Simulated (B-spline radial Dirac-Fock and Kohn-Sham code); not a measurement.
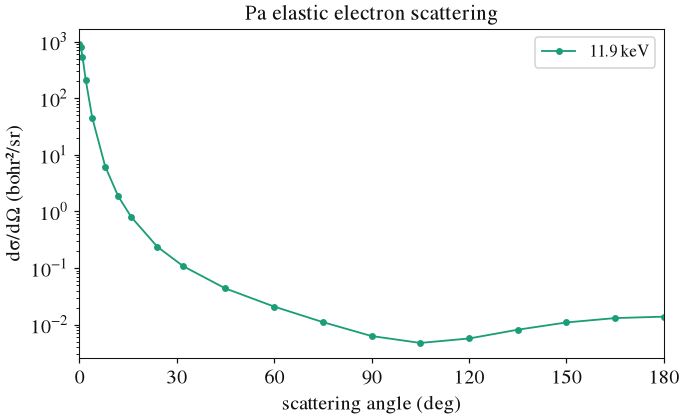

Differential cross section for elastic electron scattering against angle at 11.9 keV, computed at the marked angles. System: neutral Pa. Computed with a radial B-spline solver: Dirac partial waves in the static Dirac–Fock field with Furness–McCarthy exchange, no polarisation or absorption.

Where are the minima at 11.9 keV?

Answer. Near 105° (0.0047 bohr²/sr), to the spacing of the grid.

By what factor does the cross section at 11.9 keV drop from 0° to 180°?

Answer. From 911 to 0.014 bohr²/sr, a factor of 66000.

What does this calculation give for the integrated and first transport cross sections at 11.9 keV, and for the share scattered backwards?

Answer. 4.19 and 0.152 bohr²; 1.1 % goes into the backward hemisphere.
